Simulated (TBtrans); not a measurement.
# Eigenchannels: Bi chain with an O atom on top of one atom

The transmission of a Bi chain with an O atom on top of one atom is taken apart here into eigenchannels, independent ways through the junction (PBE in SIESTA and TBtrans, DZP basis). They are numbered by size at each energy, so that one number can stand for different waves at different energies. The atoms stand where they were built, without relaxation. Spin–orbit coupling is left out, which changes the bands of Bi strongly. Both spins are treated alike.

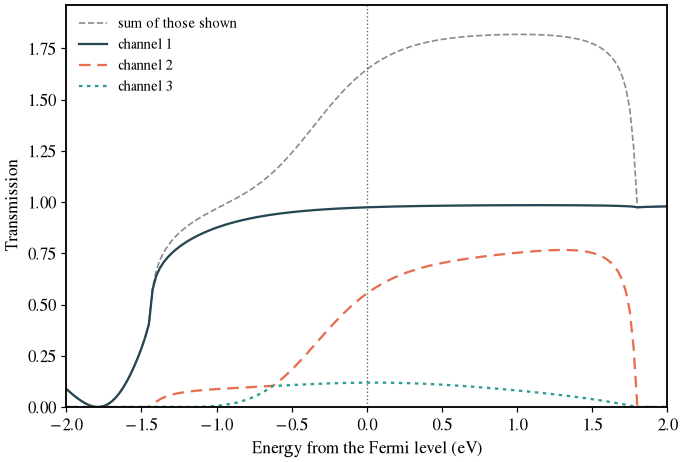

At the Fermi level channel 1, channel 2 and channel 3 pass 0.97, 0.55 and 0.12 of an electron wave for each spin. In this window channel 2 passes more than a tenth only between −0.68 and 1.77 eV. The leads are straight, evenly spaced chains, which a free chain of such atoms needn't be.

Unless a measurement is named, the values are calculated.

Run time: 1.5 s on 4 MPI ranks of Arm Neoverse V1, shared host (TBtrans, transmission, PBE, Bi11O, 12 atoms, k-mesh 1×1×2, basis DZP, transverse mesh 1×1). The earlier runs whose files it reads are not counted.
